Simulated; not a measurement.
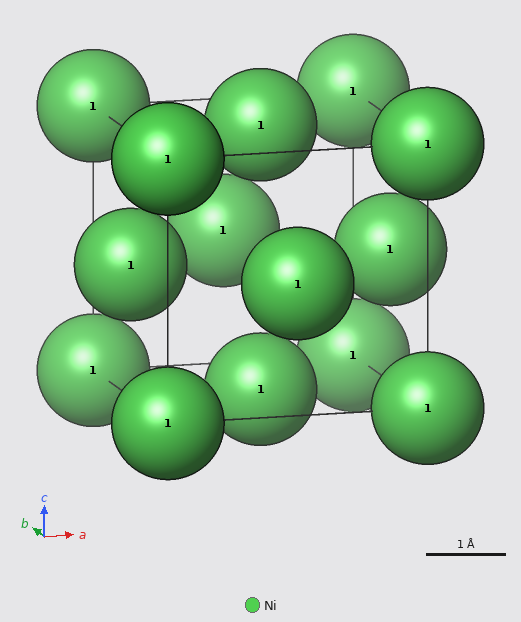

*The structure as given in the input (spheres-only view of the cell 4 times as large as that of the calculation, set on its symmetry axes, seen slightly off an axis; atoms are numbered from 1 in the order of the input). An atom can appear more than once, as a periodic image.*

Run report: Ni, geometry relaxation (part 1 of 2)

The run: geometry relaxation of Ni (Fm-3m, 1 atom in the cell). Method and program: DFT, LDA, PAW with the program's default frozen-core files, scalar-relativistic, spin-polarised.

The structure was built on a prototype by a generator; it need not be a known phase. It belongs to a series of runs on one base structure; here: cell relaxed at zero pressure. Figures and captions count atoms from 1; the log counts them from 0 in places.

**Log**
```
Engine: dft, aarch64-unknown-linux-gnu
Pseudopotentials: kind: paw
Pseudopotential: Ni, paw, valence charge 18, recommended cutoff 420 eV (normal), Ni.paw
Functional definition: SPW92
  exchange = slater_x
  correlation = pw_c
Crystal: 1 atoms, lattice volume = 10.044 Å³
Basis set: ecut = 420 eV, 181 PW (Γ)
Bands: 14, of which v1, the nominal top of the filled ones, is band 9 counted from 1 (8 counted from 0)
Symmetry: 48 space group operations
Space group: Fm-3m (ITA 225), of the structure as read, at distance tolerance 2.2e-5 Å
Magnetic group: BNS 225.116 (UNI 1618), of the structure as read, at distance tolerance 2.2e-5 Å
k-points: 256 of 8000
Non-local potential: Ni, projectors of the file, l = 0: 3, l = 1: 2, l = 2: 3, l = 3: 1
PAW form: soft (Blöchl's): semilocal exchange-correlation on the pseudo side does not see the compensation charge
PAW frozen core: Ni, regenerated for the run's functional, and the local potential with it (the file was generated under x = pbe(κ = 0.804, μ = 0.2195149727645171), c = pbe(β = 0.06672455060314922))
PAW one-centre angular grid: Ni, 590 points (default); XC on 64 Gauss nodes
Initial density: superposition of atomic densities (chi_scale 0.1, normalization cell)
Starting moments: Σ|m| = 1 μB on 1 of 1 site
Initial wavefunctions: pseudopotential atomic-orbital guess
Functional: x = slater, c = lda
SCF iter   1: F=—  HF=-5772.727508 eV  |F-HF|=—  |Δ(HF+E_count)|=         —  Δρ=9.11e-2 (↑6.61e-2 ↓9.11e-2)  dr2=1.40e0  dr2_m=1.86e-2  M=0.889 μB ∫|m|=0.943 μB  β_m=0.30  ethr=3.10e-3  ⟨swp⟩=5.3  Hψ=38322  notcnv=0
Mixer restart at iter 1: flushing history
preconditioner: auto → none  [metal: Δε(μ)=0.013 eV  Ē_g=16.709 eV  σ=0.100 eV  W_gap=0.03  n_scr=0 (ndim 8)  ℏωp=37.1 eV  f_vac=0.000  D(μ)=1.26/eV (n_scr^D=14)]
SCF iter   2: F=—  HF=-5772.343121 eV  |F-HF|=—  |Δ(HF+E_count)|=   3.84e-1  Δρ=5.24e-2 (↑4.52e-2 ↓5.24e-2)  dr2=4.45e-1  dr2_m=8.46e-3  M=0.802 μB ∫|m|=0.861 μB  β_m=0.25  ethr=3.10e-3  ⟨swp⟩=3.0  Hψ=17762  notcnv=0  defer=89
SCF iter   3: F=—  HF=-5772.540418 eV  |F-HF|=—  |Δ(HF+E_count)|=   1.97e-1  Δρ=1.88e-2 (↑1.23e-2 ↓1.88e-2)  dr2=2.74e-2  dr2_m=6.30e-3  M=0.802 μB ∫|m|=0.862 μB  β_m=0.57  ethr=2.47e-3  ⟨swp⟩=2.5  Hψ=12515  notcnv=0  defer=89
SCF iter   4: F=—  HF=-5773.237779 eV  |F-HF|=—  |Δ(HF+E_count)|=         —  Δρ=5.00e-2 (↑1.22e-2 ↓5.00e-2)  dr2=1.01e-1  dr2_m=8.14e-2  M=0.630 μB ∫|m|=0.685 μB  β_m=0.57  ethr=1.52e-4  ⟨swp⟩=2.3  Hψ=14162  notcnv=0  defer=104
Mixer restart at iter 4: flushing history
SCF iter   5: F=—  HF=-5773.403651 eV  |F-HF|=—  |Δ(HF+E_count)|=   1.66e-1  Δρ=3.42e-2 (↑3.42e-2 ↓9.81e-3)  dr2=8.88e-2  dr2_m=1.66e-2  M=0.630 μB ∫|m|=0.686 μB  β_m=0.52  ethr=1.52e-4  ⟨swp⟩=2.3  Hψ=16458  notcnv=0  defer=133
SCF iter   6: F=—  HF=-5773.392363 eV  |F-HF|=—  |Δ(HF+E_count)|=   1.13e-2  Δρ=3.67e-2 (↑9.58e-3 ↓3.67e-2)  dr2=1.12e-1  dr2_m=2.02e-2  M=0.595 μB ∫|m|=0.650 μB  β_m=0.27  ethr=1.52e-4  ⟨swp⟩=2.1  Hψ=16377  notcnv=0  defer=143
SCF iter   7: F=—  HF=-5773.397400 eV  |F-HF|=—  |Δ(HF+E_count)|=   5.04e-3  Δρ=7.72e-3 (↑5.63e-3 ↓7.72e-3)  dr2=5.62e-4  dr2_m=4.04e-3  M=0.596 μB ∫|m|=0.651 μB  β_m=0.54  ethr=1.52e-4  ⟨swp⟩=2.6  Hψ=14831  notcnv=0  defer=128
SCF iter   8: F=—  HF=-5773.404931 eV  |F-HF|=—  |Δ(HF+E_count)|=   7.53e-3  Δρ=5.54e-4 (↑5.54e-4 ↓2.75e-4)  dr2=3.57e-6  dr2_m=1.50e-5  M=0.582 μB ∫|m|=0.637 μB  β_m=0.77  ethr=3.12e-6  ⟨swp⟩=2.2  Hψ=11876  notcnv=0  defer=143
SCF iter   9: F=—  HF=-5773.404927 eV  |F-HF|=—  |Δ(HF+E_count)|=   3.45e-6  Δρ=3.92e-4 (↑3.16e-4 ↓3.92e-4)  dr2=2.72e-5  dr2_m=3.61e-7  M=0.581 μB ∫|m|=0.636 μB  β_m=0.77  ethr=1.98e-8  ⟨swp⟩=2.3  Hψ=11232  notcnv=0  defer=144
SCF iter  10: F=—  HF=-5773.404933 eV  |F-HF|=—  |Δ(HF+E_count)|=   5.79e-6  Δρ=3.11e-6 (↑3.11e-6 ↓2.94e-6)  dr2=4.60e-10  dr2_m=5.35e-10  M=0.581 μB ∫|m|=0.636 μB  β_m=0.88  ethr=1.98e-8  ⟨swp⟩=2.0  Hψ=11598  notcnv=0  defer=142
SCF iter  11: F=-5773.404933 eV  HF=-5773.404933 eV  |F-HF|=7.57e-10  |Δ(HF+E_count)|=   2.38e-9  Δρ=3.12e-6 (↑1.18e-6 ↓3.12e-6)  dr2=8.63e-10  dr2_m=9.32e-11  M=0.581 μB ∫|m|=0.636 μB  ethr=2.56e-12  ⟨swp⟩=4.3  Hψ=36603  notcnv=0
SCF 1 converged in 11 iterations: F = -5773.404933 eV  dr2 = 8.63e-10
  greatest PAW one-centre occupation: 1.002 electrons in one spin orbital (limit 2), on the Ni atom at site 0 (counted from 0), in its partial waves of l = 1
relax step   1: F+E_penalty+E_count = -5773.40493297 eV  Δ(F+E_penalty+E_count) = +0.000e0 eV  max|allowed force component| = 0.000e0 eV/Å  Δτ_max = 0.0000 Å  P = +0.086 GPa  Ω = 10.044 Å³  (11 SCF iters, dr2 threshold 1.00e-7 eV, accepted)
Crystal: 1 atoms, lattice volume = 10.046 Å³
Initial density: handed on by an earlier stage of this run
Starting moments: Σ|m| = 1 μB on 1 of 1 site; this step starts from the density that it was given
Initial wavefunctions: those handed on with the density
iter 1 solved again at ethr=1.83e-9 eV; its pass at ethr=3.10e-3 eV (dr2=3.30e-7 eV) is discarded
SCF iter   1: F=—  HF=-5773.404932 eV  |F-HF|=—  |Δ(HF+E_count)|=         —  Δρ=3.88e-5 (↑3.42e-5 ↓3.88e-5)  dr2=3.08e-7  dr2_m=1.44e-9  M=0.581 μB ∫|m|=0.636 μB  β_m=0.65  ethr=1.83e-9  ⟨swp⟩=2.3  Hψ=41978  notcnv=0
preconditioner: auto → none  [metal: Δε(μ)=0.010 eV  Ē_g=17.710 eV  σ=0.100 eV  W_gap=0.02  n_scr=0 (ndim 8)  ℏωp=37.0 eV  f_vac=0.000  D(μ)=1.63/eV (n_scr^D=26)]
SCF iter   2: F=—  HF=-5773.404933 eV  |F-HF|=—  |Δ(HF+E_count)|=   1.90e-7  Δρ=6.93e-5 (↑5.89e-5 ↓6.93e-5)  dr2=8.48e-7  dr2_m=3.54e-9  M=0.581 μB ∫|m|=0.636 μB  β_m=0.27  ethr=1.71e-9  ⟨swp⟩=2.1  Hψ=11476  notcnv=0  recentre
SCF iter   3: F=—  HF=-5773.404932 eV  |F-HF|=—  |Δ(HF+E_count)|=   2.79e-7  Δρ=3.81e-6 (↑3.81e-6 ↓2.64e-6)  dr2=7.52e-10  dr2_m=6.27e-10  M=0.581 μB ∫|m|=0.636 μB  β_m=0.46  ethr=1.71e-9  ⟨swp⟩=2.3  Hψ=10635  notcnv=0
SCF iter   4: F=—  HF=-5773.404932 eV  |F-HF|=—  |Δ(HF+E_count)|=   2.77e-8  Δρ=7.21e-6 (↑1.73e-6 ↓7.21e-6)  dr2=3.63e-9  dr2_m=1.09e-9  M=0.581 μB ∫|m|=0.636 μB  β_m=0.46  ethr=4.18e-12  ⟨swp⟩=2.0  Hψ=11939  notcnv=0
SCF iter   5: F=—  HF=-5773.404932 eV  |F-HF|=—  |Δ(HF+E_count)|=   5.92e-9  Δρ=5.62e-6 (↑1.29e-6 ↓5.62e-6)  dr2=1.77e-9  dr2_m=8.26e-10  M=0.581 μB ∫|m|=0.636 μB  β_m=0.73  ethr=4.18e-12  ⟨swp⟩=2.2  Hψ=9361  notcnv=0
SCF iter   6: F=-5773.404932 eV  HF=-5773.404932 eV  |F-HF|=5.66e-9  |Δ(HF+E_count)|=   1.93e-8  Δρ=7.02e-6 (↑4.26e-6 ↓7.02e-6)  dr2=7.26e-9  dr2_m=2.33e-10  M=0.581 μB ∫|m|=0.636 μB  ethr=4.18e-12  ⟨swp⟩=4.5  Hψ=36793  notcnv=0
SCF 2 converged in 6 iterations: F = -5773.404932 eV  dr2 = 7.26e-9
relax step   2: F+E_penalty+E_count = -5773.40493245 eV  Δ(F+E_penalty+E_count) = +5.150e-7 eV  max|allowed force component| = 0.000e0 eV/Å  Δτ_max = 0.0000 Å  P = +0.046 GPa  Ω = 10.046 Å³  energy of the carried Pulay correction = -1.162e-6 eV  (6 SCF iters, dr2 threshold 1.85e-8 eV, accepted)
Initial wavefunctions: pseudopotential atomic-orbital guess (no wavefunctions were taken with the density)
iter 1 solved again at ethr=9.38e-8 eV; its pass at ethr=3.10e-3 eV (dr2=1.69e-5 eV) is discarded
SCF iter   1: F=—  HF=-5773.404933 eV  |F-HF|=—  |Δ(HF+E_count)|=         —  Δρ=1.99e-6 (↑1.77e-6 ↓1.99e-6)  dr2=8.44e-10  dr2_m=1.11e-11  M=0.582 μB ∫|m|=0.636 μB  β_m=0.65  ethr=9.38e-8  ⟨swp⟩=2.7  Hψ=54654  notcnv=0
eigensolver tolerance schedule: the retry pair's looser diagonalisation over-reported the residual by 20024.10 of it (diagonalisation noise at 1.54 of the residual, at the tolerance the schedule requests for it); recorded, not acted on — ethr = c·dr2/N_el stays at c = 1.0e-1
preconditioner: auto → none  [metal: Δε(μ)=0.010 eV  Ē_g=17.709 eV  σ=0.100 eV  W_gap=0.02  n_scr=0 (ndim 8)  ℏωp=37.0 eV  f_vac=0.000  D(μ)=1.63/eV (n_scr^D=26)]
SCF iter   2: F=—  HF=-5773.404932 eV  |F-HF|=—  |Δ(HF+E_count)|=   6.80e-7  Δρ=1.48e-6 (↑1.48e-6 ↓8.71e-7)  dr2=2.56e-10  dr2_m=1.51e-11  M=0.581 μB ∫|m|=0.636 μB  β_m=0.38  ethr=4.69e-12  ⟨swp⟩=3.0  Hψ=14764  notcnv=0
SCF iter   3: F=—  HF=-5773.404932 eV  |F-HF|=—  |Δ(HF+E_count)|=  7.19e-11  Δρ=1.30e-6 (↑5.58e-7 ↓1.30e-6)  dr2=1.81e-10  dr2_m=2.00e-11  M=0.581 μB ∫|m|=0.636 μB  β_m=0.40  ethr=1.42e-12  ⟨swp⟩=2.4  Hψ=11123  notcnv=0
SCF iter   4: F=—  HF=-5773.404932 eV  |F-HF|=—  |Δ(HF+E_count)|=  3.68e-10  Δρ=9.84e-7 (↑2.33e-7 ↓9.84e-7)  dr2=7.34e-11  dr2_m=1.98e-11  M=0.581 μB ∫|m|=0.636 μB  β_m=0.70  ethr=1.00e-12  ⟨swp⟩=2.2  Hψ=9545  notcnv=0
SCF iter   5: F=—  HF=-5773.404932 eV  |F-HF|=—  |Δ(HF+E_count)|=  4.48e-10  Δρ=3.68e-7 (↑3.39e-7 ↓3.68e-7)  dr2=2.60e-11  dr2_m=2.86e-13  M=0.581 μB ∫|m|=0.636 μB  β_m=0.71  ethr=1.00e-12  ⟨swp⟩=2.5  Hψ=11732  notcnv=0
SCF iter   6: F=—  HF=-5773.404932 eV  |F-HF|=—  |Δ(HF+E_count)|=  1.46e-11  Δρ=1.23e-7 (↑1.23e-7 ↓8.94e-8)  dr2=2.23e-12  dr2_m=5.38e-14  M=0.581 μB ∫|m|=0.636 μB  β_m=0.85  ethr=1.00e-12  ⟨swp⟩=1.0  Hψ=7168  notcnv=0
SCF iter   7: F=-5773.404932 eV  HF=-5773.404932 eV  |F-HF|=0.00e0  |Δ(HF+E_count)|=    0.00e0  Δρ=1.08e-7 (↑7.42e-8 ↓1.08e-7)  dr2=1.87e-12  dr2_m=3.89e-14  M=0.581 μB ∫|m|=0.636 μB  ethr=1.00e-12  ⟨swp⟩=3.3  Hψ=26164  notcnv=0
SCF 3 converged in 7 iterations: F = -5773.404932 eV  dr2 = 1.87e-12
relax step   3: F+E_penalty+E_count = -5773.40493246 eV  Δ(F+E_penalty+E_count) = -4.429e-9 eV  max|allowed force component| = 0.000e0 eV/Å  Δτ_max = 0.0000 Å  P = +0.046 GPa  Ω = 10.046 Å³  stress off target by 4.58e-2 GPa  SCF on the basis re-selected at this cell (its energy is not comparable with the rows above)  (7 SCF iters)
```

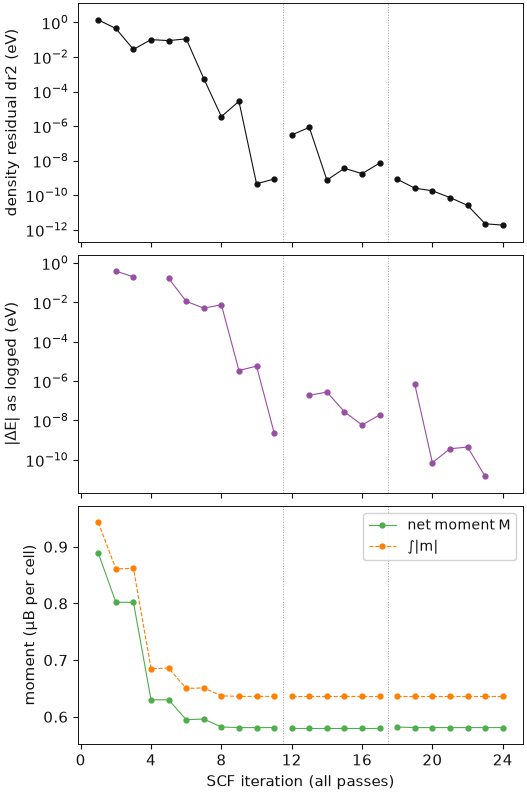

*Convergence of the self-consistent field: density residual dr2, size of the energy change and magnetic moment against the SCF iteration. The dotted lines part the SCF passes of the relaxation: geometry steps, rejected trials and re-solves on a re-selected basis.*

The passes take 11, 6 and 7 iterations. The net moment goes from 0.9 to 0.6 μB per cell.

```
basis re-selected at this cell: Δ(F+E_penalty+E_count) = -4.429e-9 eV, ΔP = -0.001 GPa vs the last step (what re-selecting the basis moved, of the pressure what is left beyond the Pulay correction that the steps carried, after the strain that the cell walked since its last selection, with what the two solves' SCF thresholds leave and, on support functions, any second-order correction that the steps lacked; it is no measure of the basis error at this ecutwfc). This SCF's stress stands 4.58e-2 GPa from its target on what of the cell is left free (relax.cell.stress_tol is 5.00e-2 GPa) and its largest allowed force component is 0.00e0 eV/Å (relax.f_tol is 5.00e-3 eV/Å): within both
SCF converged after 7 iterations
Magnetization: 0.5815 μB (9.2907 up, 8.7093 down)
Absolute magnetization: 0.6372 μB (∫|ρ↑−ρ↓|, with the PAW one-centre terms)
Spin contamination: 0.0035 ħ² per cell (⟨S²⟩ above its minimum at these occupations)
Per-site moments (μB) at R_I (Å): [(0.6061484862866092, 0.9990504540542361)]
Free energy (F): -5773.404932 eV
Harris-Foulkes:  -5773.404932 eV  (|F-HF|=0.00e0)
Internal energy: -5773.352001 eV  (E = F + TS)
E sigma→0 (E₀):  -5773.378467 eV
Entropy (-TS):   -0.052932 eV (-52.932 meV/atom)
Fermi energy:    19.587137 eV
```

Timing: the run behind this took 8.9 s of wall time on 2 threads of Arm Neoverse V2, with a peak memory of 0.34 GiB. Launch command: `dft run input.yaml --threads 2 --pin off --max-ram 7168MiB --backend cpu --events-out ev --progress --plain --runs-dir out`. The host was shared, and the program was a development build.
